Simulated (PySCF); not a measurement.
**Run report: AlHF2, frequency calculation**

AlHF2, computed with RKS PBE0-D4/def2-TZVP, density fitting (PySCF 2.14.0).

The geometry comes from this level: PBE0-D4/def2-TZVP.

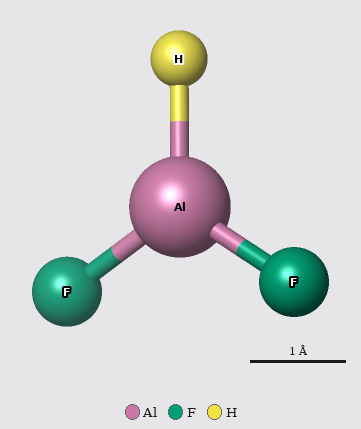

Figure 1. The input geometry (ball-and-stick view, seen at a tilt). Sticks mark near contacts. Bond lengths as drawn: Al–F 1.64 Å and Al–H 1.56 Å.

Input file:
```python
import json, numpy as np
from pyscf import gto, scf, dft, mp, cc
EV, BOHR = 27.211386245988, 0.529177210903
mol = gto.M(atom="""
Al -1.022044 -0.500438 -0.139089
F -0.708383 -1.772278 -1.123825
F -0.996688 1.002239 -0.792925
H -1.337670 -0.713917 1.373211
""", basis="def2-tzvp", charge=0, spin=0, max_memory=7225, verbose=0)
def mean_field(mol, dm=None):
    mf = dft.RKS(mol, xc="pbe0").density_fit()
    mf.conv_tol = 1e-9; mf.grids.level = 4
    mf.kernel(dm0=dm)
    if not mf.converged: mf = mf.newton().run(mf.mo_coeff, mf.mo_occ)
    assert mf.converged
    return mf
def d4(mol):
    from pyscf.dispersion.dftd4 import DFTD4Dispersion
    real = gto.M(atom=[(mol.atom_pure_symbol(i), mol.atom_coord(i)) for i in range(4)], unit='B', charge=mol.charge, spin=None, basis='def2-svp', verbose=0)
    r = DFTD4Dispersion(real, xc="pbe0", atm=True).get_dispersion(grad=True); return r["energy"], r["gradient"]
def energy_and_gradient(mol, dm=None):
    mf = mean_field(mol, dm); e, g = d4(mol)
    return mf, (mf.e_tot + e) * EV, (mf.nuc_grad_method().kernel()[:4] + g) * EV / BOHR
out = {}
from pyscf.hessian import thermo
mf = mean_field(mol); n = mol.natm; h = mf.Hessian().kernel(); x0 = mol.atom_coords()
for i in range(n):
    for a in range(3):
        g = []
        for s in (1, -1):
            x = x0.copy(); x[i, a] += s * 0.005; g.append(d4(mol.set_geom_(x, unit='B', inplace=False))[1])
        h[i, :, a, :] += (g[0] - g[1]) / 0.01
w = thermo.harmonic_analysis(mol, h, imaginary_freq=False)['freq_wavenumber']; r = w[w > 0] * 1.239842e-4; T = [298.15, 498.15, 698.15, 898.15]
print("Vibrations: " + " ".join(f"{a:.2f}" for a in w) + f" cm⁻¹, zero-point energy {r.sum() / 2:.6f} eV")
A = [r.sum() / 2 + 8.617333e-5 * t * np.log(1 - np.exp(-r / 8.617333e-5 / t)).sum() for t in T]
out.update(energy=(mf.e_tot + d4(mol)[0]) * EV, converged=True, hessian=(h.transpose(0, 2, 1, 3).reshape(3 * n, -1) * EV / BOHR**2).round(5).tolist(), temperatures=T, free_energy=A)
out['s2'] = mf.spin_square()[0]; out['nelec'] = mol.nelec
print(f"Total energy {out['energy']:.6f} eV, <S^2> {out['s2']:.4f}")
json.dump(out, open("out.json", "w"), default=float)
```

Run on 4 threads of Arm Neoverse V1, 23 GiB of memory available, shared host.

Launched with:
```bash
OMP_NUM_THREADS=4 python run.py
```

Output:
```
Vibrations: 262.60 491.97 651.33 780.54 930.34 2029.96 cm⁻¹, zero-point energy 0.319057 eV
Total energy -12045.249997 eV, <S^2> 0.0000
```

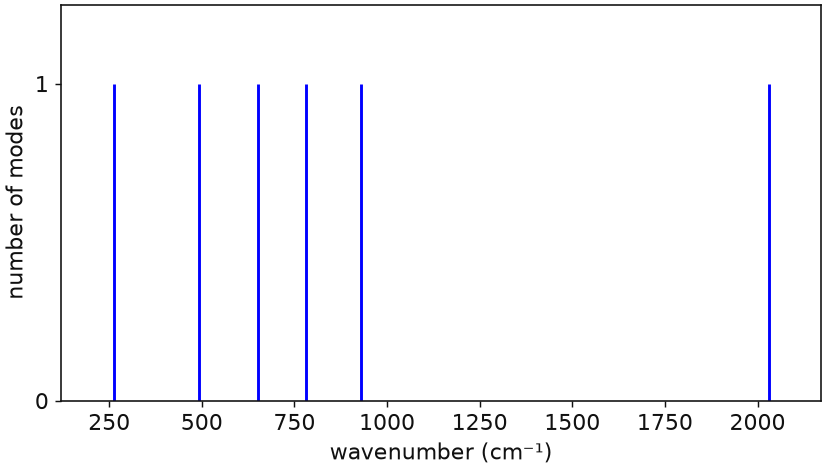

Figure 2. Harmonic vibrational wavenumbers from the force constants; neighbouring modes closer than 8 cm⁻¹ are counted in one stick. 6 modes from 263 to 2030 cm⁻¹, none imaginary.

Key numbers:

```csv
quantity,value
outcome,converged
total energy,−12045.2500 eV
wall time,32 s (CPU time 1.9 min)
peak memory,1.4 GiB
```
